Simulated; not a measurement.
**Molecular dynamics of CH₁₀BNSi₂ (part 4 of 4)**

The same run, continued: CH₁₀BNSi₂; UKS PBE-D4/STO-3G. It belongs to a series of runs on one base structure; here: dynamics from the start.

Geometry of the input (Å):
```
C  -1.9131  -0.0364  -0.8649
Si -0.0608  -0.0751  -0.4766
Si 0.4821  -2.1213  0.3173
B  0.4473  1.3298  0.7964
N  1.5500  2.1447  0.5698
H  -2.1945  -0.8317  -1.5758
H  -2.5161  -0.1754  0.0480
H  -2.2072  0.9281  -1.3121
H  0.6478  0.1030  -1.7427
H  0.1036  -3.1819  -0.6063
H  -0.1739  -2.4032  1.5860
H  1.9161  -2.2421  0.5415
H  -0.1436  1.5165  1.8002
H  1.8727  2.8984  1.2259
H  2.1677  2.0958  -0.2773
```

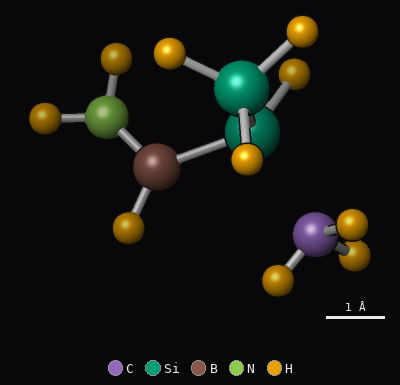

**Figure 1.** The geometry at step 130 of the log (ball-and-stick view, seen at a tilt).

### Trajectory as extended XYZ, continued
```
15
Properties=species:S:1:pos:R:3:forces:R:3 step=105 time_fs=26.2 energy=-18884.87016 temperature=1115.6
C    -1.8776   -0.0770   -1.1091    1.8510   0.6110   4.1012
Si    0.1558   -0.0018   -0.5831   -5.0923  -0.5424  -1.4922
Si    0.4334   -2.0142    0.3584    1.6516   0.1497   0.7747
B     0.1707    1.3580    0.7839    1.4632  -0.4406  -0.3410
N     1.4443    1.8585    0.9499    0.1838   3.5192   4.6546
H    -2.2172   -1.0808   -1.2647   -0.0597  -1.5822  -0.2315
H    -2.3434    0.2134   -0.0701    0.5136  -0.3300  -2.1762
H    -2.3740    0.4933   -1.8823    0.3501   1.1267  -0.6718
H     0.8829    0.1911   -1.8118    0.6284   0.1785  -0.1500
H    -0.7525   -2.7636    0.5522   -1.0459  -0.2242   0.3689
H     1.1612   -1.8387    1.6448   -0.5834  -0.1533  -0.4697
H     1.2615   -2.9484   -0.3565    0.3786  -0.0692  -0.4810
H    -0.5634    1.7057    1.6153   -0.8710   0.0615  -0.1918
H     1.6050    2.5640    1.8599   -0.0214  -2.1299  -2.9691
H     2.3592    1.5320    0.6001    0.6534  -0.1747  -0.7250
15
Properties=species:S:1:pos:R:3:forces:R:3 step=110 time_fs=27.5 energy=-18885.00143 temperature=1202.6
C    -1.8851   -0.0769   -1.1203    2.5062   0.6509   4.7013
Si    0.1611    0.0009   -0.5847   -4.8066  -0.6796  -2.2120
Si    0.4354   -2.0073    0.3616    2.4228  -0.1888   0.6680
B     0.1780    1.3488    0.7677    0.5178   0.0643   0.4088
N     1.4313    1.8581    0.9775    2.1094   1.7930   2.9221
H    -2.2013   -1.0761   -1.2711   -0.2465  -2.1017  -0.2855
H    -2.3805    0.2248   -0.1030    0.6646  -0.3445  -2.0289
H    -2.3513    0.4725   -1.8979   -0.0606   1.6081  -1.4100
H     0.9228    0.1702   -1.8247    0.2564   0.1458   0.3340
H    -0.7694   -2.6793    0.6126   -1.3624  -0.4398   0.4485
H     1.2109   -1.8718    1.6440   -0.7118  -0.0937  -0.7871
H     1.2082   -2.9985   -0.3947   -0.0358   0.3754  -0.1210
H    -0.5745    1.7232    1.5934   -0.6461  -0.1565  -0.5613
H     1.6223    2.4744    1.8666   -0.2246  -0.8246  -1.5645
H     2.3658    1.4774    0.6633   -0.3827   0.1917  -0.5123
15
Properties=species:S:1:pos:R:3:forces:R:3 step=115 time_fs=28.8 energy=-18885.07551 temperature=1237.0
C    -1.8907   -0.0747   -1.1261    2.5165  -0.3224   3.3153
Si    0.1642    0.0029   -0.5871   -4.4492  -0.8206  -2.8070
Si    0.4389   -1.9999    0.3653    2.2073  -0.8904   0.4134
B     0.1875    1.3387    0.7531   -0.3862   0.6131   1.0786
N     1.4197    1.8595    1.0083    3.3162  -1.0769  -0.5724
H    -2.1907   -1.1035   -1.2759   -0.0152  -1.0244  -0.1929
H    -2.4090    0.2312   -0.1626    0.4122  -0.1030  -1.0500
H    -2.3306    0.4724   -1.9315    0.0967   1.2485  -1.1856
H     0.9656    0.1488   -1.8326   -0.1039   0.1384   0.7266
H    -0.8058   -2.5998    0.6792   -0.9452  -0.2900   0.3629
H     1.2476   -1.8993    1.6293   -0.6583  -0.0252  -0.7988
H     1.1552   -3.0426   -0.4343   -0.3784   0.8019   0.2640
H    -0.5955    1.7369    1.5644   -0.3533  -0.3762  -0.8760
H     1.6377    2.3740    1.8513    0.0621   1.4909   1.7360
H     2.3683    1.4245    0.7165   -1.3212   0.6361  -0.4140
15
Properties=species:S:1:pos:R:3:forces:R:3 step=120 time_fs=30.0 energy=-18884.88254 temperature=1149.2
C    -1.8937   -0.0731   -1.1289    2.6010  -1.3768   0.0970
Si    0.1654    0.0049   -0.5910   -4.1048  -0.9716  -3.1182
Si    0.4436   -1.9928    0.3693    1.1658  -1.5610   0.1917
B     0.1965    1.3287    0.7413   -1.0402   1.0950   1.5001
N     1.4105    1.8596    1.0379    3.4909  -3.0753  -3.5082
H    -2.1783   -1.1461   -1.2860    0.2533   0.5131  -0.0423
H    -2.4282    0.2349   -0.2393   -0.3986   0.4075   0.7400
H    -2.3107    0.4898   -1.9843    0.6535   0.2440  -0.0394
H     1.0094    0.1300   -1.8278   -0.3774   0.1549   0.9074
H    -0.8550   -2.5235    0.7512   -0.0322  -0.0034   0.0933
H     1.2731   -1.9271    1.6043   -0.4386   0.0462  -0.5720
H     1.0977   -3.0749   -0.4708   -0.5606   1.0753   0.5552
H    -0.6199    1.7454    1.5238   -0.1632  -0.5212  -0.9815
H     1.6551    2.2927    1.8611    0.5183   3.1282   4.7003
H     2.3561    1.3818    0.7637   -1.5674   0.8451  -0.5236
15
Properties=species:S:1:pos:R:3:forces:R:3 step=125 time_fs=31.2 energy=-18884.88358 temperature=1156.0
C    -1.8944   -0.0731   -1.1311    3.0599  -2.0526  -2.6323
Si    0.1647    0.0066   -0.5960   -3.8066  -1.1031  -3.1480
Si    0.4486   -1.9866    0.3734   -0.2702  -1.9489  -0.0166
B     0.2040    1.3198    0.7319   -1.4379   1.3930   1.6350
N     1.4048    1.8558    1.0639    3.8556  -1.9366  -1.3958
H    -2.1610   -1.1823   -1.2982    0.3342   1.5858   0.0758
H    -2.4514    0.2437   -0.3036   -1.2186   0.8544   2.2091
H    -2.2811    0.5129   -2.0336    0.9969  -0.6091   0.9436
H     1.0478    0.1142   -1.8116   -0.5399   0.1790   0.8853
H    -0.9067   -2.4480    0.8271    0.9626   0.2045  -0.2744
H     1.2903   -1.9588    1.5705   -0.0571   0.1141  -0.1342
H     1.0322   -3.0943   -0.4992   -0.5948   1.1635   0.7054
H    -0.6467    1.7444    1.4680   -0.1274  -0.5358  -0.8558
H     1.6774    2.2553    1.9356   -0.2264   2.0233   2.7326
H     2.3232    1.3524    0.8028   -0.9304   0.6686  -0.7297
15
Properties=species:S:1:pos:R:3:forces:R:3 step=130 time_fs=32.5 energy=-18884.93755 temperature=1187.1
C    -1.8919   -0.0761   -1.1370    2.8673  -1.6890  -2.8562
Si    0.1619    0.0074   -0.6028   -3.5862  -1.1896  -2.8563
Si    0.4532   -1.9815    0.3768   -1.5348  -1.8836  -0.1956
B     0.2101    1.3122    0.7247   -1.4770   1.5155   1.5206
N     1.4035    1.8492    1.0879    3.5027   0.1859   2.4947
H    -2.1365   -1.1986   -1.3062    0.2178   1.8815   0.0674
H    -2.4966    0.2626   -0.3387   -0.8957   0.6459   1.8506
H    -2.2360    0.5289   -2.0681    1.0034  -1.0687   1.3518
H     1.0786    0.1021   -1.7828   -0.5510   0.2057   0.6363
H    -0.9395   -2.3728    0.8996    1.5932   0.2231  -0.5708
H     1.3080   -1.9884    1.5316    0.3915   0.1478   0.3696
H     0.9583   -3.1003   -0.5167   -0.5010   1.0402   0.6790
H    -0.6738    1.7326    1.3992   -0.2578  -0.4076  -0.5308
H     1.6933    2.2475    2.0523   -1.2609   0.3050  -1.0321
H     2.2770    1.3347    0.8328    0.4885   0.0880  -0.9281
15
Properties=species:S:1:pos:R:3:forces:R:3 step=135 time_fs=33.8 energy=-18884.87886 temperature=1148.9
C    -1.8862   -0.0818   -1.1464    2.0649  -0.4173  -1.2484
Si    0.1573    0.0076   -0.6122   -3.4259  -1.2199  -2.2930
Si    0.4570   -1.9770    0.3802   -2.4304  -1.3956  -0.1595
B     0.2134    1.3060    0.7205   -1.1522   1.5607   1.2700
N     1.4057    1.8418    1.1137    2.1573   1.4047   4.5138
H    -2.1083   -1.1893   -1.3086   -0.0416   1.3392  -0.0571
H    -2.5544    0.2915   -0.3499    0.3798  -0.0752   0.3559
H    -2.1773    0.5265   -2.0847    0.7533  -1.0814   1.1741
H     1.1000    0.0933   -1.7491   -0.4216   0.2320   0.2375
H    -0.9484   -2.2955    0.9653    1.8489   0.1101  -0.7534
H     1.3307   -2.0198    1.4965    0.7578   0.1549   0.7215
H     0.8767   -3.0904   -0.5242   -0.3209   0.6682   0.4542
H    -0.7054    1.7162    1.3228   -0.4322  -0.2020  -0.1303
H     1.6929    2.2446    2.1562   -1.5588  -0.5722  -3.1113
H     2.2380    1.3176    0.8509    1.8215  -0.5061  -0.9739
15
Properties=species:S:1:pos:R:3:forces:R:3 step=140 time_fs=35.0 energy=-18884.93586 temperature=1185.1
C    -1.8768   -0.0880   -1.1576    1.5367   1.2426   0.8016
Si    0.1512    0.0074   -0.6239   -3.2781  -1.2055  -1.5553
Si    0.4596   -1.9735    0.3835   -2.6177  -0.5788   0.2781
B     0.2154    1.3018    0.7181   -0.6986   1.5888   1.0309
N     1.4106    1.8358    1.1442    1.4273   1.1272   4.4280
H    -2.0789   -1.1570   -1.3114   -0.4127  -0.0988  -0.2824
H    -2.6068    0.3174   -0.3531    1.5988  -0.7313  -0.9179
H    -2.1089    0.5091   -2.0831    0.3365  -0.6452   0.4269
H     1.1142    0.0889   -1.7166   -0.2035   0.2510  -0.2236
H    -0.9290   -2.2170    1.0195    1.7036  -0.0918  -0.7599
H     1.3663   -2.0480    1.4728    0.7926   0.1511   0.6402
H     0.7912   -3.0703   -0.5242   -0.1178   0.0884   0.0662
H    -0.7438    1.6993    1.2438   -0.4600  -0.0086   0.2040
H     1.6734    2.2309    2.2124   -1.3490  -0.7744  -3.5498
H     2.2273    1.2916    0.8568    1.7418  -0.3145  -0.5870
15
Properties=species:S:1:pos:R:3:forces:R:3 step=145 time_fs=36.2 energy=-18885.09868 temperature=1251.3
C    -1.8655   -0.0926   -1.1684    1.6012   2.3522   2.5204
Si    0.1433    0.0065   -0.6361   -3.0172  -1.1677  -0.8724
Si    0.4610   -1.9707    0.3870   -2.0135   0.2521   0.8549
B     0.2161    1.2988    0.7167   -0.4021   1.6975   0.9263
N     1.4164    1.8310    1.1800    1.2407  -0.3631   2.4630
H    -2.0563   -1.1250   -1.3186   -0.7462  -1.7067  -0.5021
H    -2.6348    0.3318   -0.3685    2.1740  -0.9998  -1.4318
H    -2.0363    0.4832   -2.0738   -0.1185   0.1339  -0.7552
H     1.1253    0.0841   -1.6928   -0.0408   0.2625  -0.5749
H    -0.8825   -2.1398    1.0633    1.1480  -0.3313  -0.5521
H     1.4121   -2.0759    1.4597    0.5124   0.1695   0.2014
H     0.7052   -3.0507   -0.5238    0.0158  -0.4879  -0.3182
H    -0.7901    1.6859    1.1681   -0.1618   0.0794   0.3861
H     1.6355    2.2034    2.2152   -0.7996  -0.4349  -2.5161
H     2.2395    1.2609    0.8544    0.6075   0.5444   0.1708
15
Properties=species:S:1:pos:R:3:forces:R:3 step=150 time_fs=37.5 energy=-18885.17727 temperature=1309.7
C    -1.8522   -0.0943   -1.1764    1.7776   1.9029   3.0119
Si    0.1336    0.0048   -0.6490   -2.6018  -1.0729  -0.2377
Si    0.4614   -1.9674    0.3913   -0.8702   0.7979   1.0914
B     0.2163    1.2982    0.7168   -0.2288   1.7901   0.8233
N     1.4238    1.8257    1.2184    0.5807  -2.4709  -1.5568
H    -2.0456   -1.1203   -1.3333   -0.7799  -1.9229  -0.4921
H    -2.6326    0.3356   -0.4029    2.1058  -0.9029  -1.3010
H    -1.9661    0.4572   -2.0781   -0.4119   0.7241  -1.5940
H     1.1346    0.0816   -1.6775    0.0308   0.2581  -0.7964
H    -0.8194   -2.0704    1.1026    0.2796  -0.5357  -0.1342
H     1.4634   -2.1014    1.4480    0.1248   0.2058  -0.3063
H     0.6224   -3.0356   -0.5295    0.0432  -0.8365  -0.5058
H    -0.8388    1.6747    1.0979    0.3520   0.1071   0.5129
H     1.5855    2.1713    2.1813    0.0753   0.6266   0.5719
H     2.2623    1.2396    0.8552   -0.4772   1.3292   0.9128
```

### Summary

- outcome: finished
- mean temperature over the second half: 1198 K
- trajectory: 150 steps, 37.5 fs
- ensemble: nvt_langevin
- temperature in the input: 2000.0 K
- time step: 0.25 fs
- potential energy (last step): −18885.1773 eV
- mean-field energy (last step): −18884.8355 eV
- largest force (length of the vector) (last step): 3.981 eV/Å
- hardware: 1 thread of Intel Xeon (Granite Rapids), 10 GiB of memory available, shared host
- wall time: 6.2 min
- peak memory: 0.15 GiB

So short a trajectory is not equilibrated. The logged temperature at the start can lie below the typed one, since it is counted over all degrees of freedom. The mean temperature stays far from the 2000 K of the thermostat over the second half: the run isn't equilibrated.
